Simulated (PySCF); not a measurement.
## Electronic structure of C6H9FSi (SMILES CC1=C[SiH2]C(CF)=C1) in real space

Input file:

```
{"job": {"kind": "nmr", "xc": "PBE0", "basis": "pcSseg-1"}, "charge": 0, "multiplicity": 1}
C     -2.512005    -0.845543    -0.029879
C     -1.236842    -0.072762     0.033710
C     -1.131980     1.253847     0.217698
Si     0.672975     1.765939     0.224705
C      1.144259    -0.050035    -0.048734
C      2.527286    -0.575464    -0.172974
F      2.566514    -1.938413    -0.371971
C      0.030727    -0.788935    -0.113857
H     -2.529064    -1.604536     0.752555
H     -2.592673    -1.357876    -0.988905
H     -3.373072    -0.192964     0.093967
H     -1.999351     1.881459     0.338475
H      1.080111     2.617695    -0.893667
H      1.166081     2.279482     1.503707
H      3.045819    -0.122412    -1.027471
H      3.106588    -0.378518     0.738039
H      0.027629    -1.858933    -0.265309
```

Command:

```sh
OMP_NUM_THREADS=1 python probes_run.py task.json out
```

Geometry: GFN2-xTB.

Method: PBE0/pcSseg-1, SCF density, gas phase, non-relativistic in PySCF 2.14.0.

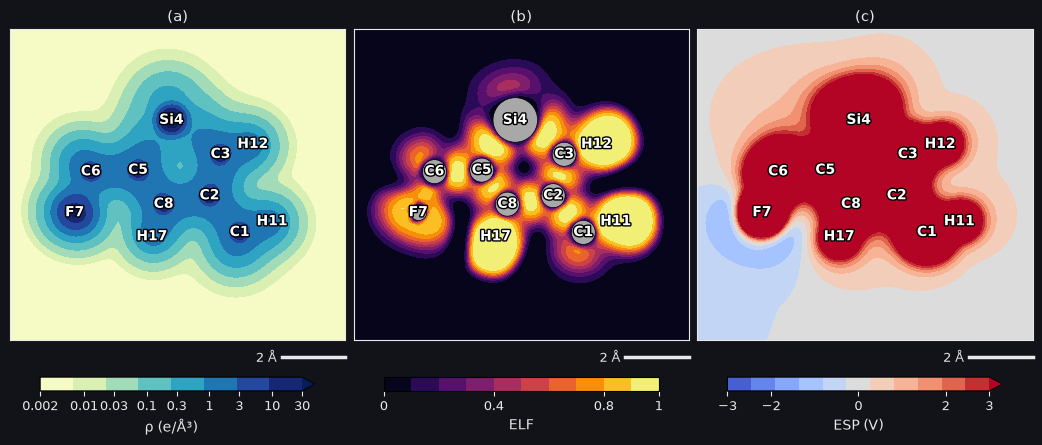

Figure 1. (a) total electron density; (b) ELF; (c) electrostatic potential on the plane of atoms C6, C5 and C8. Grey discs cover the atomic cores in the ELF map.

**What do the fields say about this system?**

Atoms in the plane: C, Si, F and H. C–C (1.34 Å): the density is about 2.2 e/Å³ at the midpoint; the ELF peaks at about 0.90 between the atoms: a short, multiple covalent bond. C–F (1.38 Å): ρ is about 2.1 e/Å³ halfway, with its minimum of 1.6 e/Å³ about 0.5 Å from C; the ELF peaks at about 0.85 between the atoms: a shared but strongly polarised pair. C–Si (1.88 Å): the density is about 0.94 e/Å³ at the midpoint; the ELF peaks at about 0.95 between the atoms (a covalent bond). C–H (1.08 Å): ρ is about 2 e/Å³ halfway; the ELF climbs to about 1 towards the hydrogen, as it does in any bond to H; an ordinary covalent bond to hydrogen. C–C (1.46 Å): ρ is about 1.9 e/Å³ halfway; the ELF peaks at about 0.95 between the atoms, as expected for a shared electron pair. The ELF also peaks beside F7, away from the bonds: lone-pair regions. In this plane, outside the dense part of the molecule, the potential is most negative (−1.3 V) near F7.

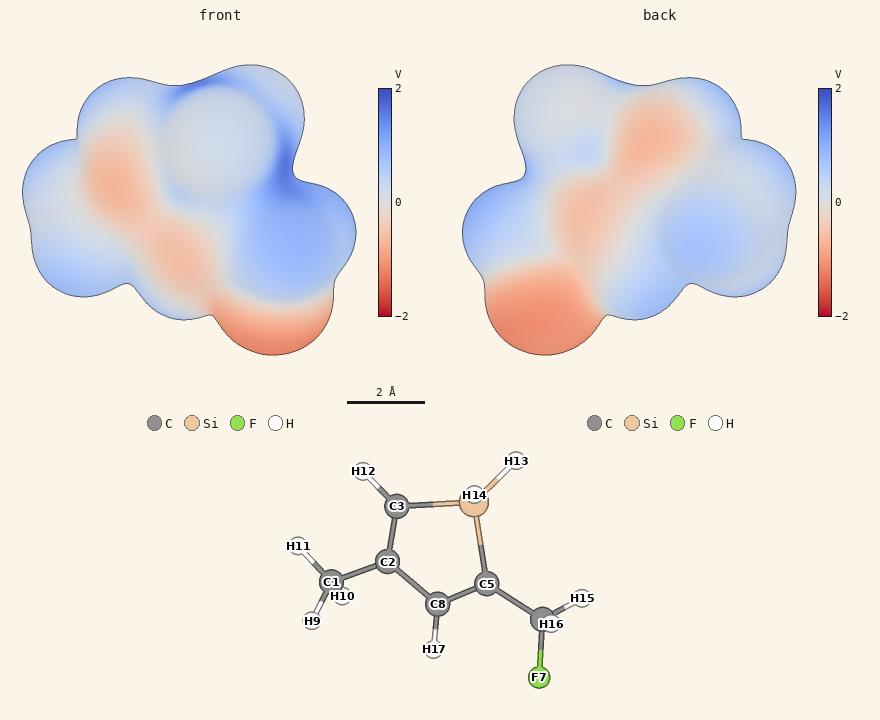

Figure 2. The electrostatic potential painted on the density surface at 0.002 e/bohr³, seen from the front and from behind; red is negative and blue positive. The bare structure is drawn below in the same view.

**Which sites attract a positive test charge, and which a negative one?**

A positive charge is drawn to the negative regions and a negative charge to the positive ones. The most negative region (about −1.1 V) lies over F7, the most positive (about +1.5 V) over Si4.

The PBE0/pcSseg-1 NMR shielding run behind this (17 atoms in its input) took 1.8 min of wall time on one thread of Intel Xeon at 2.5 GHz, with a peak memory of 0.96 GiB. The host was shared with other jobs.
